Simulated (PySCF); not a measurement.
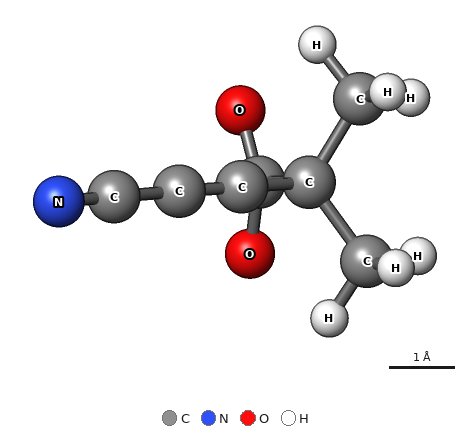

**Figure 1.** The input geometry (ball-and-stick view, seen at a tilt). Bond lengths as drawn: C–C 1.22 to 1.70 Å, C–H 1.09 Å, C–N 1.16 Å and C–O 1.22 Å.

C₇H₆NO₂ (charge −1): NMR shielding calculation

- system: C₇H₆NO₂, charge −1, SMILES CC(C)(C#CC#N)C(=O)[O-]
- method: GIAO PBE0/pcSseg-1 NMR shielding, non-relativistic, gas phase (PySCF 2.14.0)

The geometry comes from this level: GFN2-xTB, NEB image 0 of 0 to 8. It belongs to a series of runs on one base structure; here: NEB image 0 of 0 to 8. Figures and captions count atoms from 1; the log counts them from 0 in places.

Input:
```
{"job": {"kind": "nmr", "xc": "PBE0", "basis": "pcSseg-1", "pop": false}, "charge": -1, "multiplicity": 1}
C     -0.926900     1.258600    -0.699100
C     -0.390200     0.022100     0.018700
C     -0.937400    -0.107400     1.438000
C      1.020200    -0.020700    -0.007000
C      2.231800    -0.138000    -0.090600
C      3.576100    -0.189200    -0.143800
N      4.734400    -0.208200    -0.177800
C     -0.869800    -1.357200    -0.857200
O     -0.982900    -2.348500    -0.158700
O     -1.035300    -1.133900    -2.043000
H     -2.015500     1.256500    -0.667500
H     -0.617600     1.237600    -1.741700
H     -0.560800     2.177200    -0.233800
H     -0.638000    -1.065800     1.856300
H     -2.025900    -0.071400     1.416100
H     -0.569700     0.697200     2.079600
```

The first line tells a small driver script what to run in PySCF; the rest is the geometry in Å.

Hardware: 1 CPU thread, shared host.

Launch command:
```bash
OMP_NUM_THREADS=1 python <driver script> task.json out
```

What the program printed:
```
coarse grid: 14560 points
cycle   1  E = -474.6432587722  dE =  1.631e+00  |g| = 1.113e+00  |ddm| = 4.106e+00
cycle   2  E = -474.0704401393  dE =  5.728e-01  |g| = 2.013e+00  |ddm| = 3.249e+00
cycle   3  E = -474.8682502840  dE = -7.978e-01  |g| = 2.550e-01  |ddm| = 2.489e+00
cycle   4  E = -474.8801148540  dE = -1.186e-02  |g| = 1.572e-01  |ddm| = 4.120e-01
cycle   5  E = -474.8849307966  dE = -4.816e-03  |g| = 8.217e-02  |ddm| = 2.059e-01
cycle   6  E = -474.8864792934  dE = -1.548e-03  |g| = 1.059e-02  |ddm| = 7.504e-02
cycle   7  E = -474.8864970430  dE = -1.775e-05  |g| = 5.675e-03  |ddm| = 1.505e-02
cycle   8  E = -474.8865032090  dE = -6.166e-06  |g| = 2.874e-03  |ddm| = 6.765e-03
final grid: 144096 points
cycle   9  E = -474.9668962271  dE = -8.917e-06  |g| = 1.589e-02  |ddm| = 8.141e-02
cycle  10  E = -474.9667590641  dE =  1.372e-04  |g| = 2.997e-02  |ddm| = 3.849e-02
cycle  11  E = -474.9669433081  dE = -1.842e-04  |g| = 4.278e-03  |ddm| = 2.612e-02
cycle  12  E = -474.9669478467  dE = -4.539e-06  |g| = 7.042e-04  |ddm| = 3.902e-03
cycle  13  E = -474.9669479439  dE = -9.716e-08  |g| = 2.289e-04  |ddm| = 6.979e-04
cycle  14  E = -474.9669479517  dE = -7.807e-09  |g| = 1.634e-04  |ddm| = 3.548e-04
cycle  15  E = -474.9669479574  dE = -5.678e-09  |g| = 3.061e-05  |ddm| = 1.535e-04
cycle  16  E = -474.9669479576  dE = -2.022e-10  |g| = 7.441e-06  |ddm| = 3.848e-05
```

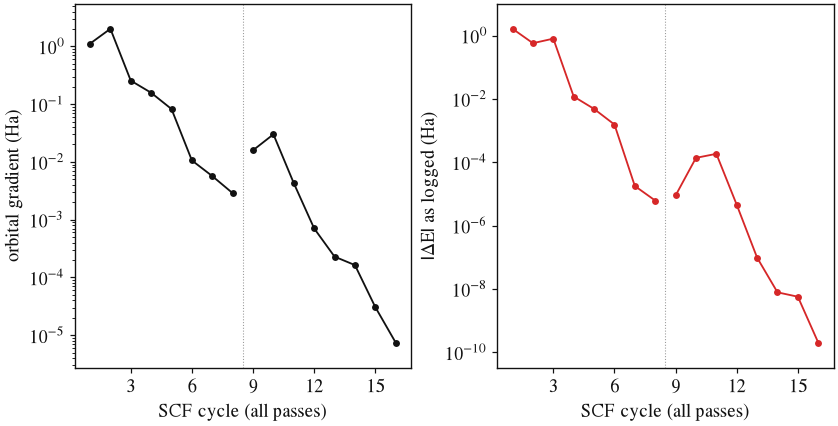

**Figure 2.** Convergence of the self-consistent field: orbital gradient and size of the energy change against the SCF cycle. The dotted line marks the change from a coarse to the final integration grid. The first 8 cycles use a coarse grid, the final grid takes over at cycle 9, and the field converges after 16 cycles in all.

```
converged SCF energy = -474.9669479576

GIAO shielding tensors (ppm)
atom      isotropic    diamagn.    paramagn.     s11        s22        s33       span
  0 C      156.865     246.452     -89.587    141.161    147.949    181.484     40.323
  1 C      147.033     249.454    -102.421    131.693    150.801    158.605     26.912
  2 C      156.970     246.432     -89.462    140.859    148.223    181.829     40.970
  3 C       73.523     261.140    -187.617    -35.514    -32.125    288.207    323.721
  4 C      127.991     245.960    -117.970     63.293     79.534    241.145    177.851
  5 C       70.933     266.484    -195.551    -37.888    -36.941    287.628    325.517
  6 N      -15.567     345.329    -360.896   -183.415   -152.841    289.556    472.971
  7 C       25.755     245.292    -219.537    -69.309     32.756    113.818    183.128
  8 O       28.187     404.443    -376.256   -125.376     -7.215    217.152    342.527
  9 O       26.594     404.274    -377.680   -126.619     -9.024    215.425    342.044
 10 H       30.906      31.123      -0.217     27.517     28.462     36.738      9.221
 11 H       29.293      30.335      -1.042     25.888     27.982     34.008      8.120
 12 H       30.864      30.650       0.215     27.337     29.093     36.162      8.825
 13 H       29.236      30.295      -1.059     25.756     28.023     33.929      8.174
 14 H       30.929      31.094      -0.165     27.494     28.518     36.774      9.280
 15 H       30.868      30.615       0.253     27.316     29.094     36.196      8.879
```

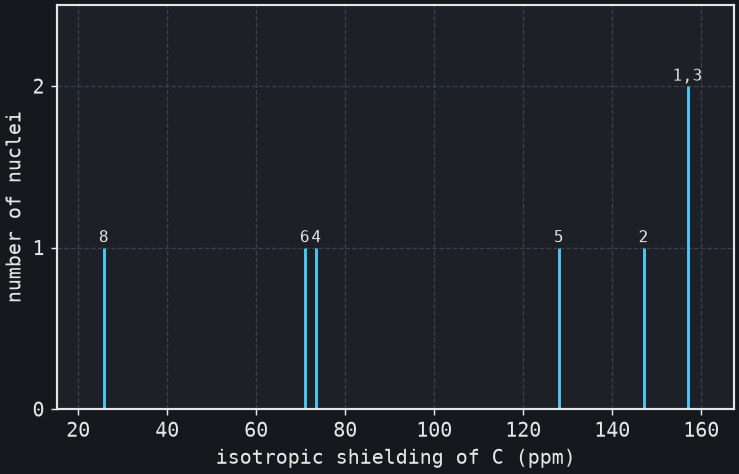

**Figure 3.** Isotropic shieldings of the carbon nuclei in this fixed geometry, labelled by atom number; shielding grows to the right, so chemical shift grows to the left. The least shielded is C8 (25.8 ppm), the most shielded C3 (157.0 ppm).

Summary:

```csv
quantity,value
outcome,converged
total energy,−474.966948 hartree
HOMO,−2.21 eV
LUMO,2.58 eV
"isotropic shielding, C",25.8 to 157.0 ppm
"isotropic shielding, N",−15.6 ppm
"isotropic shielding, O",26.6 to 28.2 ppm
"isotropic shielding, H",29.2 to 30.9 ppm
wall time,65 s
peak memory,0.88 GiB
```

Hardware: one thread of AMD EPYC. The machine was shared with other jobs.
